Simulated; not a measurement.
**linear Zn chain: one chain at several levels of theory**

How many channels does the linear Zn chain carry, and how sure is the answer?

Program: an electronic-structure code. Level of theory: DFT PBE, plane waves, PAW; relaxation of a chain's period, in the first sound run; inputs show where later runs differ. Results are calculated unless marked as measured.

### 1. The starting structure

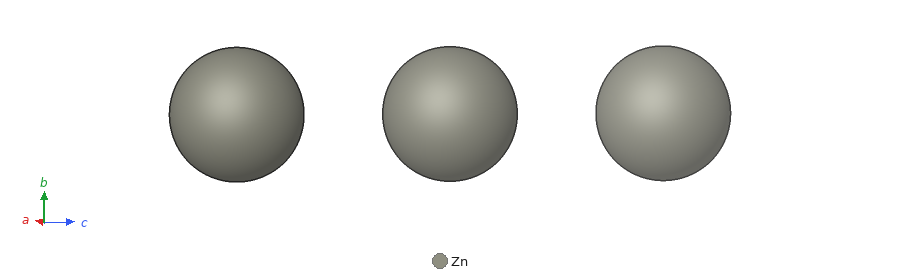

The starting structure, seen from the side, with the c axis across the page (zinc grey). 1×1×2 cells are drawn. Some periodic images of atoms are drawn too.

The cell holds 1 atom: 1 Zn. Its edges and angles: a = 7.500 Å, b = 7.500 Å, c = 2.269 Å, α = 90.0°, β = 90.0°, γ = 90.0°. Vacuum lies along a and b. The structure's axis is c.

Structure file:

```cif
data_structure
_symmetry_space_group_name_H-M 'P 1'
_symmetry_Int_Tables_number 1
_cell_length_a 7.5000
_cell_length_b 7.5000
_cell_length_c 2.2692
_cell_angle_alpha 90.000
_cell_angle_beta 90.000
_cell_angle_gamma 90.000
_cell_volume 127.64
loop_
_atom_site_label
_atom_site_type_symbol
_atom_site_fract_x
_atom_site_fract_y
_atom_site_fract_z
_atom_site_occupancy
Zn1 Zn 0.50000 0.50000 0.00000 1
```

### 2. Relaxation of atoms and period, level PBE, cutoff 420 eV

Band widths follow the bond lengths, so the chain is relaxed first. The atoms and the third cell vector are free; the box across stays fixed as vacuum. Moments are seeded so that a magnetic state can form if it lies lower. A Fermi-Dirac smearing is set since the result may be a metal. The pressure printed is a third of the stress's trace over the whole box, vacuum included; only the stress along the axis is relaxed.

File input.yaml:

```yaml
crystal:
  lattice:
    - [7.5, 0.0, 0.0]
    - [0.0, 7.5, 0.0]
    - [0.0, 0.0, 2.2692]
  atoms:
    - { symbol: Zn, position: [0.5, 0.5, 0.0], spin: 0.5 }
magnetization:
  spin_polarized: true
kpoints:
  mp_grid: { grid: [1, 1, 36] }
scf:
  occupations: { method: fermi_dirac, width: 0.05 }
hamiltonian:
  xc: pbe
relax:
  cell: { fix: [a, b, alpha, beta, gamma] }
  max_steps: 60
```

Started as:

```console
$ dft run input.yaml --threads 4 --pin off --max-ram 8192MiB --backend cpu --events-out ev --progress --plain --runs-dir out
```

Numbers of over 12 decimals in the logs are rounded to 6 here.

Log:

```text
Engine: dft, aarch64-unknown-linux-gnu
Pseudopotentials: kind: paw
Pseudopotential: Zn, paw, valence charge 12, recommended cutoff 420 eV (normal), Zn.paw
Functional definition: PBE
  parameter kappa = 0.804
  parameter beta = 0.066725
  exchange = pbe_x(kappa = kappa, mu = beta*pi^2/3)
  correlation = pbe_c(beta = beta)
Crystal: 1 atoms, lattice volume = 127.643 Å³
Basis set: ecut = 420 eV, 2511 PW (Γ), exchange–correlation on 108×108×32 points (8 copies of the dense FFT grid, shifted against one another)
Bands: 11, of which v1, the nominal top of the filled ones, is band 6 counted from 1 (5 counted from 0)
Symmetry: 16 space group operations
Space group: P4/mmm (ITA 123), of the structure as read, at distance tolerance 5.0e-5 Å
Magnetic group: BNS 123.339 (UNI 999), of the structure as read, at distance tolerance 5.0e-5 Å
k-points: 19 of 36
Non-local potential: Zn, projectors of the file, l = 0: 2, l = 1: 2, l = 2: 3, l = 3: 1
PAW form: soft (Blöchl's): semilocal exchange-correlation on the pseudo side does not see the compensation charge
PAW one-centre angular grid: Zn, 590 points (default); XC on 64 Gauss nodes
Initial density: superposition of atomic densities (neutral atoms: chi_scale 0, normalization atom)
Starting moments: Σ|m| = 0.5 μB on 1 of 1 site
Initial wavefunctions: pseudopotential atomic-orbital guess
Functional: x = pbe(κ = 0.804, μ = 0.219515), c = pbe(β = 0.066725)
iter 1 solved again at ethr=1.92e-3 eV; its pass at ethr=3.10e-3 eV (dr2=2.30e-1 eV) is discarded
SCF iter   1: F=—  HF=-3317.908276 eV  |F-HF|=—  |Δ(HF+E_count)|=         —  Δρ=2.50e-2 (↑2.50e-2 ↓1.61e-2)  dr2=2.36e-1  dr2_m=4.51e-1  M=0.122 μB ∫|m|=0.122 μB  β_m=0.30  ethr=1.92e-3  ⟨swp⟩=1.0  Hψ=3357  notcnv=0
preconditioner: auto → LDOS  [metal: Δε(μ)=0.028 eV  Ē_g=11.253 eV  σ=0.050 eV  W_gap=0.14  n_scr=12 (ndim 8)  ℏωp=11.4 eV  f_vac=0.694  D(μ)=1.62/eV (n_scr^D=8)]
spin=Collinear: LDOS preconditioning applied to the charge; magnetization (m = ρ↑ − ρ↓) channel mixes plain (no charge-response kernel on spin).
SCF iter   2: F=—  HF=-3317.892221 eV  |F-HF|=—  |Δ(HF+E_count)|=   1.61e-2  Δρ=1.58e-2 (↑1.58e-2 ↓1.36e-2)  dr2=1.17e-1  dr2_m=2.30e-1  M=0.120 μB ∫|m|=0.120 μB  β_m=0.30  ethr=1.92e-3  ⟨swp⟩=2.6  Hψ=667  notcnv=0
SCF iter   3: F=—  HF=-3317.880699 eV  |F-HF|=—  |Δ(HF+E_count)|=   1.15e-2  Δρ=1.06e-2 (↑1.06e-2 ↓1.02e-2)  dr2=3.47e-2  dr2_m=1.18e-1  M=0.118 μB ∫|m|=0.118 μB  β_m=0.30  ethr=9.76e-4  ⟨swp⟩=2.0  Hψ=788  notcnv=0  defer=11
SCF iter   4: F=—  HF=-3317.883821 eV  |F-HF|=—  |Δ(HF+E_count)|=   3.12e-3  Δρ=7.71e-3 (↑7.00e-3 ↓7.71e-3)  dr2=4.25e-3  dr2_m=6.05e-2  M=0.110 μB ∫|m|=0.110 μB  β_m=0.30  ethr=2.89e-4  ⟨swp⟩=2.0  Hψ=565  notcnv=0  defer=20
SCF iter   5: F=—  HF=-3317.896398 eV  |F-HF|=—  |Δ(HF+E_count)|=   1.26e-2  Δρ=5.25e-3 (↑5.25e-3 ↓5.03e-3)  dr2=3.09e-4  dr2_m=3.09e-2  M=0.109 μB ∫|m|=0.109 μB  β_m=0.30  ethr=3.54e-5  ⟨swp⟩=2.2  Hψ=792  notcnv=0  defer=20
SCF iter   6: F=—  HF=-3317.898005 eV  |F-HF|=—  |Δ(HF+E_count)|=   1.61e-3  Δρ=3.73e-3 (↑3.73e-3 ↓3.62e-3)  dr2=1.37e-4  dr2_m=1.57e-2  M=0.110 μB ∫|m|=0.110 μB  β_m=0.30  ethr=2.58e-6  ⟨swp⟩=2.0  Hψ=666  notcnv=0  defer=20
SCF iter   7: F=—  HF=-3317.898944 eV  |F-HF|=—  |Δ(HF+E_count)|=   9.39e-4  Δρ=2.63e-3 (↑2.62e-3 ↓2.63e-3)  dr2=2.23e-5  dr2_m=8.05e-3  M=0.111 μB ∫|m|=0.112 μB  β_m=0.30  ethr=1.14e-6  ⟨swp⟩=2.9  Hψ=754  notcnv=0  defer=20
SCF iter   8: F=—  HF=-3317.899375 eV  |F-HF|=—  |Δ(HF+E_count)|=   4.31e-4  Δρ=1.89e-3 (↑1.86e-3 ↓1.89e-3)  dr2=1.32e-6  dr2_m=4.13e-3  M=0.113 μB ∫|m|=0.114 μB  β_m=0.30  ethr=1.86e-7  ⟨swp⟩=2.2  Hψ=642  notcnv=0  defer=20
Mixer restart at iter 8: flushing history
spin-set hold released at iteration 8 (site moments contracting): the magnetisation degrees of freedom join the quasi-Newton model from the next iteration; the mixer history was flushed
SCF iter   9: F=—  HF=-3317.899610 eV  |F-HF|=—  |Δ(HF+E_count)|=   2.36e-4  Δρ=1.36e-3 (↑1.34e-3 ↓1.36e-3)  dr2=8.14e-7  dr2_m=2.12e-3  M=0.115 μB ∫|m|=0.117 μB  β_m=0.65  ethr=1.10e-8  ⟨swp⟩=2.1  Hψ=646  notcnv=0  defer=20
SCF iter  10: F=—  HF=-3317.899916 eV  |F-HF|=—  |Δ(HF+E_count)|=   3.06e-4  Δρ=5.31e-5 (↑5.14e-5 ↓5.31e-5)  dr2=2.40e-7  dr2_m=3.13e-6  M=0.123 μB ∫|m|=0.128 μB  β_m=0.82  ethr=6.79e-9  ⟨swp⟩=3.5  Hψ=936  notcnv=0  defer=20
SCF iter  11: F=—  HF=-3317.899912 eV  |F-HF|=—  |Δ(HF+E_count)|=   3.94e-6  Δρ=4.13e-5 (↑4.13e-5 ↓3.86e-5)  dr2=1.54e-7  dr2_m=1.84e-6  M=0.127 μB ∫|m|=0.133 μB  β_m=0.91  ethr=8.33e-10  ⟨swp⟩=5.2  Hψ=1414  notcnv=0
SCF iter  12: F=—  HF=-3317.899936 eV  |F-HF|=—  |Δ(HF+E_count)|=   2.39e-5  Δρ=3.59e-5 (↑2.26e-5 ↓3.59e-5)  dr2=1.84e-6  dr2_m=2.97e-7  M=0.133 μB ∫|m|=0.139 μB  β_m=0.73  ethr=8.33e-10  ⟨swp⟩=5.2  Hψ=1485  notcnv=0
SCF iter  13: F=—  HF=-3317.899938 eV  |F-HF|=—  |Δ(HF+E_count)|=   1.89e-6  Δρ=1.23e-5 (↑1.23e-5 ↓6.77e-6)  dr2=1.12e-7  dr2_m=6.81e-8  M=0.135 μB ∫|m|=0.141 μB  β_m=0.78  ethr=1.29e-9  ⟨swp⟩=2.7  Hψ=735  notcnv=0  defer=20
SCF iter  14: F=—  HF=-3317.899938 eV  |F-HF|=—  |Δ(HF+E_count)|=   6.05e-7  Δρ=2.35e-6 (↑2.35e-6 ↓1.61e-6)  dr2=2.33e-9  dr2_m=3.67e-9  M=0.136 μB ∫|m|=0.142 μB  β_m=0.89  ethr=8.33e-10  ⟨swp⟩=4.1  Hψ=1254  notcnv=0
SCF iter  15: F=-3317.899938 eV  HF=-3317.899938 eV  |F-HF|=3.23e-10  |Δ(HF+E_count)|=   4.03e-8  Δρ=1.93e-7 (↑1.93e-7 ↓1.28e-7)  dr2=1.08e-10  dr2_m=1.11e-11  M=0.136 μB ∫|m|=0.142 μB  ethr=1.94e-11  ⟨swp⟩=3.8  Hψ=1105  notcnv=0
SCF 1 converged in 15 iterations: F = -3317.899938 eV  dr2 = 1.08e-10
  greatest PAW one-centre occupation: 0.986 electrons in one spin orbital (limit 2), on the Zn atom at site 0 (counted from 0), in its partial waves of l = 2
relax step   1: F+E_penalty+E_count = -3317.89993824 eV  Δ(F+E_penalty+E_count) = +0.000e0 eV  max|allowed force component| = 0.000e0 eV/Å  Δτ_max = 0.0000 Å  P = +1.362 GPa  Ω = 127.643 Å³  fix = [a, b, alpha, beta, gamma]  reactions: a -0.005, b -0.005 GPa  (15 SCF iters, dr2 threshold 1.00e-7 eV, accepted)
Crystal: 1 atoms, lattice volume = 131.787 Å³
Basis set: ecut = 420 eV, 2551 PW (Γ), exchange–correlation on 108×108×32 points (8 copies of the dense FFT grid, shifted against one another)
Initial density: handed on by an earlier stage of this run
Starting moments: Σ|m| = 0.5 μB on 1 of 1 site; this step starts from the density that it was given
Initial wavefunctions: those handed on with the density
iter 1 solved again at ethr=2.34e-5 eV; its pass at ethr=3.10e-3 eV (dr2=2.80e-3 eV) is discarded
[...]
relax step   5: F+E_penalty+E_count = -3318.07358498 eV  Δ(F+E_penalty+E_count) = -1.214e-3 eV  max|allowed force component| = 0.000e0 eV/Å  Δτ_max = 0.0000 Å  P = -0.042 GPa  Ω = 143.704 Å³  energy of the carried Pulay correction = -8.975e-4 eV  fix = [a, b, alpha, beta, gamma]  reactions: a -0.091, b -0.091 GPa  (8 SCF iters, dr2 threshold 1.00e-7 eV, accepted)
[...]
relax step   6: F+E_penalty+E_count = -3318.07363625 eV  Δ(F+E_penalty+E_count) = -5.127e-5 eV  max|allowed force component| = 0.000e0 eV/Å  Δτ_max = 0.0000 Å  P = -0.060 GPa  Ω = 144.091 Å³  energy of the carried Pulay correction = -9.177e-4 eV  fix = [a, b, alpha, beta, gamma]  reactions: a -0.092, b -0.092 GPa  (8 SCF iters, dr2 threshold 7.85e-9 eV, accepted)
[...]
relax step   7: F+E_penalty+E_count = -3318.07560611 eV  Δ(F+E_penalty+E_count) = -1.970e-3 eV  max|allowed force component| = 0.000e0 eV/Å  Δτ_max = 0.0000 Å  P = -0.040 GPa  Ω = 144.091 Å³  fix = [a, b, alpha, beta, gamma]  reactions: a -0.087, b -0.087 GPa  stress off target by 5.40e-2 GPa on what of the cell is left free  SCF on the basis re-selected at this cell (its energy is not comparable with the rows above)  (11 SCF iters)
[...]
relax step   8: F+E_penalty+E_count = -3318.07566238 eV  Δ(F+E_penalty+E_count) = -5.626e-5 eV  max|allowed force component| = 0.000e0 eV/Å  Δτ_max = 0.0000 Å  P = -0.057 GPa  Ω = 144.488 Å³  energy of the carried Pulay correction = -1.917e-5 eV  fix = [a, b, alpha, beta, gamma]  reactions: a -0.088, b -0.088 GPa  (7 SCF iters, dr2 threshold 7.29e-9 eV, accepted)
iter 1 solved again at ethr=3.44e-6 eV; its pass at ethr=3.10e-3 eV (dr2=4.13e-4 eV) is discarded
SCF iter   1: F=—  HF=-3318.075306 eV  |F-HF|=—  |Δ(HF+E_count)|=         —  Δρ=2.46e-5 (↑2.46e-5 ↓2.46e-5)  dr2=3.96e-7  dr2_m=1.09e-11  M=-0.000 μB ∫|m|=0.000 μB  β_m=0.30  ethr=3.44e-6  ⟨swp⟩=2.1  Hψ=3518  notcnv=0
eigensolver tolerance schedule: the retry pair's looser diagonalisation over-reported the residual by 1040.82 of it (diagonalisation noise at an unbounded share of the residual, at the tolerance the schedule requests for it); recorded, not acted on — ethr = c·dr2/N_el stays at c = 1.0e-1
preconditioner: auto → none  [insulator: Δε(μ)=0.162 eV  Ē_g=10.528 eV  σ=0.050 eV  W_gap=0.57  n_scr=12 (ndim 8)  ℏωp=10.7 eV  f_vac=0.707  D(μ)=0.64/eV (n_scr^D=4)  ε∞_Penn≈2.0]
SCF iter   2: F=—  HF=-3318.075473 eV  |F-HF|=—  |Δ(HF+E_count)|=   1.67e-4  Δρ=1.75e-5 (↑1.75e-5 ↓1.75e-5)  dr2=8.79e-8  dr2_m=8.05e-12  M=-0.000 μB ∫|m|=0.000 μB  β_m=0.35  ethr=3.30e-9  ⟨swp⟩=2.1  Hψ=675  notcnv=0
SCF iter   3: F=—  HF=-3318.075563 eV  |F-HF|=—  |Δ(HF+E_count)|=   9.01e-5  Δρ=1.10e-5 (↑1.10e-5 ↓1.10e-5)  dr2=3.03e-8  dr2_m=5.41e-12  M=-0.000 μB ∫|m|=0.000 μB  β_m=0.43  ethr=7.32e-10  ⟨swp⟩=2.9  Hψ=823  notcnv=0
SCF iter   4: F=—  HF=-3318.075616 eV  |F-HF|=—  |Δ(HF+E_count)|=   5.30e-5  Δρ=6.09e-6 (↑6.09e-6 ↓6.08e-6)  dr2=2.85e-8  dr2_m=3.25e-12  M=-0.000 μB ∫|m|=0.000 μB  β_m=0.71  ethr=2.52e-10  ⟨swp⟩=3.2  Hψ=844  notcnv=0
SCF iter   5: F=—  HF=-3318.075660 eV  |F-HF|=—  |Δ(HF+E_count)|=   4.39e-5  Δρ=1.43e-6 (↑1.43e-6 ↓1.43e-6)  dr2=5.02e-9  dr2_m=1.03e-12  M=-0.000 μB ∫|m|=0.000 μB  β_m=0.86  ethr=2.37e-10  ⟨swp⟩=3.1  Hψ=865  notcnv=0
SCF iter   6: F=—  HF=-3318.075673 eV  |F-HF|=—  |Δ(HF+E_count)|=   1.31e-5  Δρ=9.35e-8 (↑8.87e-8 ↓9.35e-8)  dr2=1.55e-10  dr2_m=1.78e-13  M=-0.000 μB ∫|m|=0.000 μB  β_m=0.85  ethr=4.18e-11  ⟨swp⟩=3.0  Hψ=682  notcnv=0
SCF iter   7: F=—  HF=-3318.075683 eV  |F-HF|=—  |Δ(HF+E_count)|=   9.67e-6  Δρ=1.31e-7 (↑1.25e-7 ↓1.31e-7)  dr2=2.01e-10  dr2_m=6.87e-14  M=-0.000 μB ∫|m|=0.000 μB  β_m=0.85  ethr=1.29e-12  ⟨swp⟩=3.7  Hψ=932  notcnv=0
SCF iter   8: F=—  HF=-3318.075683 eV  |F-HF|=—  |Δ(HF+E_count)|=   4.13e-9  Δρ=7.49e-8 (↑7.01e-8 ↓7.49e-8)  dr2=6.87e-11  dr2_m=4.12e-14  M=-0.000 μB ∫|m|=0.000 μB  β_m=0.93  ethr=1.29e-12  ⟨swp⟩=2.0  Hψ=476  notcnv=0
SCF iter   9: F=-3318.075683 eV  HF=-3318.075683 eV  |F-HF|=7.37e-11  |Δ(HF+E_count)|=   1.61e-9  Δρ=1.43e-8 (↑1.27e-8 ↓1.43e-8)  dr2=1.24e-12  dr2_m=7.88e-15  M=-0.000 μB ∫|m|=0.000 μB  ethr=1.00e-12  ⟨swp⟩=3.6  Hψ=1556  notcnv=0
the starting moments were not kept: the SCF closed with an absolute magnetisation of 2.0e-7 μB, where they sum to 0.5 μB in size (1 site). That is at most 0.1 of that sum. Measured as dr2_m measures the in/out step, that magnetisation stands 8.5e-15 eV from none, at or under the dr2_threshold of 1.0e-11 eV: it is no larger than a step whose dr2_m would equal this threshold.
SCF 9 converged in 9 iterations: F = -3318.075683 eV  dr2 = 1.24e-12
relax step   9: F+E_penalty+E_count = -3318.07568292 eV  Δ(F+E_penalty+E_count) = -2.054e-5 eV  max|allowed force component| = 0.000e0 eV/Å  Δτ_max = 0.0000 Å  P = -0.057 GPa  Ω = 144.488 Å³  fix = [a, b, alpha, beta, gamma]  reactions: a -0.089, b -0.089 GPa  stress off target by 6.93e-3 GPa on what of the cell is left free  SCF on the basis re-selected at this cell (its energy is not comparable with the rows above)  (9 SCF iters)
basis re-selected at this cell: Δ(F+E_penalty+E_count) = -2.054e-5 eV, ΔP = -0.000 GPa vs the last step (what re-selecting the basis moved, of the pressure what is left beyond the Pulay correction that the steps carried, after the strain that the cell walked since its last selection, with what the two solves' SCF thresholds leave and, on support functions, any second-order correction that the steps lacked; it is no measure of the basis error at this ecutwfc). This SCF's stress stands 6.93e-3 GPa from its target on what of the cell is left free (relax.cell.stress_tol is 5.00e-2 GPa) and its largest allowed force component is 0.00e0 eV/Å (relax.f_tol is 1.00e-2 eV/Å): [rest of the remark cut]
SCF converged after 9 iterations
Magnetization: -0.0000 μB (6.0000 up, 6.0000 down)
Absolute magnetization: 0.0000 μB (∫|ρ↑−ρ↓|, with the PAW one-centre terms)
Spin contamination: 0.0000 ħ² per cell (⟨S²⟩ above its minimum at these occupations)
Per-site moments (μB) at R_I (Å): [(-3.3972955896635195e-8, 1.059575)]
Free energy (F): -3318.075683 eV
Harris-Foulkes:  -3318.075683 eV  (|F-HF|=7.37e-11)
Internal energy: -3318.069598 eV  (E = F + TS)
E sigma→0 (E₀):  -3318.072640 eV
Entropy (-TS):   -0.006085 eV (-6.085 meV/atom)
Fermi energy:    -0.931784 eV
--- Per-component energies (eV) ---
  E_band       = -95.749549
  E_kinetic    = 129.577629
  E_local      = -3228.479034  (includes V_loc(G=0)·N_el)
  E_nonlocal   = 611.260570
  E_hartree    = 1417.008850
  E_xc         = -135.765168
  E_vxc        = -49.670923  (∫ρ·V_xc dr)
  E_paw        = -1825.140820  (= ΣΔE_a)
  E_vpaw       = -392.455179  (= ΣTr[D̂ρ^β])
  E_aug_tail   = -0.000365  (compensation charges beyond the density's cutoff)
  E_ewald      = -286.531260
  E_smearing   = -0.006085  (= −TS)
  E_closure    = 0.000000  (closes the sum)
  Σ components = -3318.075683   (vs F -3318.075683, Δ=0.00e0)
--- Forces (eV/Å), atoms counted from 1 ---
  atom   1  Zn     0.00000000    -0.00000000     0.00000000
  max |Σ_I F_I| component: 4.42e-29 eV/Å
--- Stress (GPa, compression-positive) ---
       -0.088553       0.000000       0.000000
        0.000000      -0.088553       0.000000
        0.000000       0.000000       0.006930
  P = ⅓ Tr σ = -0.0567 GPa (-0.567 kbar)
--- Relaxed structure (7 steps of the walk, 7 accepted, 2 SCFs on fresh bases) ---
  F+E_penalty+E_count = -3318.07568292 eV   max|allowed force component| = 0.000e0 eV/Å   (the final SCF, on the basis selected at the relaxed cell)
  cell:  # Å, volume = 144.4876 Å³
    - [7.5, 0.0, 0.0]
    - [0.0, 7.5, 0.0]
    - [0.0, 0.0, 2.568668]
  atoms:
    - { symbol: Zn, position: [0.5, 0.5, 0.0] }
```

Wall time 9.9 s (4 threads of Arm Neoverse V2, shared host); peak memory 0.41 GiB; 36 s of CPU time.

Step by step:

```csv
step,energy less that of the first step (eV),largest force component (eV/Å),pressure (GPa),volume (Å³)
1,0.0000,0.0000,1.36,127.64
2,-0.0848,0.0000,0.85,131.79
3,-0.1555,0.0000,0.31,138.01
4,-0.1724,0.0000,0.03,142.35
5,-0.1736,0.0000,-0.04,143.70
6,-0.1737,0.0000,-0.06,144.09
7*,-0.1757,0.0000,-0.04,144.09
8,-0.1757,0.0000,-0.06,144.49
9*,-0.1757,0.0000,-0.06,144.49
```

Relaxation steps marked * repeat the geometry before them on a plane-wave basis chosen anew for their cell, so energy and pressure can jump there.

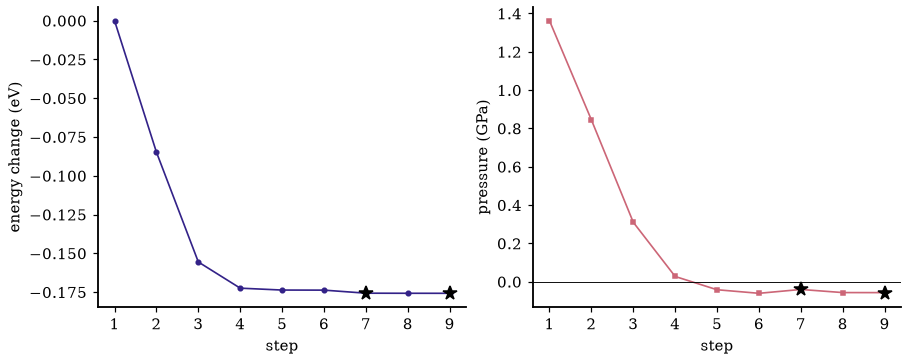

Energy and pressure along the relaxation. Stars mark steps on a basis chosen anew.

```csv
cell as run,before,after,change
c (Å),2.269,2.569,+13.2 %
```

Final coordinates:

```
Zn
1.0
     7.50000    0.00000    0.00000
     0.00000    7.50000    0.00000
     0.00000    0.00000    2.56867
Zn
1
Direct
  0.50000 0.50000 0.00000
```

This step gave:

* energy at zero smearing: -3318.0726 eV
* cell length along the wire: 2.569 Å

The cell's length comes to 2.569 Å with no moment. That is +13 % against the start, more than a small adjustment.

The cell grew by 13.2 % in its periodic edges.

(Part 1 of 3 ends here.)

[Logs are printed without paths, hosts, clocks, repeated set-up lines and the standing remarks that a program may print on its own settings, such as how far it seeks lower states.]

[Hosts, paths, dates, database ids (printed as entryN), source tags and the programs' standing remarks are cut or masked in the printed files.]
